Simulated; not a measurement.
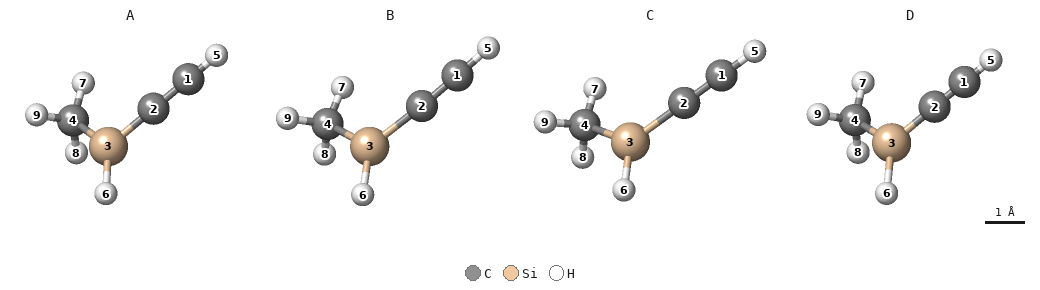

4 geometries from one relaxation of C$_{3}$H$_{5}$Si (charge +1), in shuffled order. Style: ball-and-stick. Shown from a free direction.



All numbers below come from RKS PBE-D4/def2-SVP. (force threshold 0.03 eV/Å; at most 250 steps)

### Put them in the order of the run, from the start to the converged end.

D, A, B, C. They are steps 0, 1, 3, 7, at +172.3 kcal/mol, +57.0 kcal/mol, +1.27 kcal/mol relative to the last. The atom that moves furthest after the best rigid fit is H5 (0.74 Å). By element the largest moves are H 0.74 Å, C 0.53 Å, Si 0.06 Å. Near-neighbour distances that change, for instance: C1–Si3 2.493 → 3.005 Å, C2–Si3 1.475 → 1.770 Å, C1–C2 1.018 → 1.235 Å, C1–H5 0.902 → 1.090 Å. Bond angles that change, for instance: C2–Si3–C4 108.9° → 122.5°, H8–C4–H9 119.4° → 105.9°, Si3–C4–H7 124.4° → 112.6°. Over 7 geometry steps the energy falls by 172.3 kcal/mol. Largest force component: 24 eV/Å at the start, 0.016 eV/Å at the end.

Run time: the run behind this (9 atoms in its input) took 7.5 s of wall time on 2 threads of Intel Xeon at 2.3 GHz. Launch command: `dft run in.yaml --threads 2 --pin off --events-out ev --progress --plain --max-ram 4352MiB`. The host was shared, and the program was a development build.
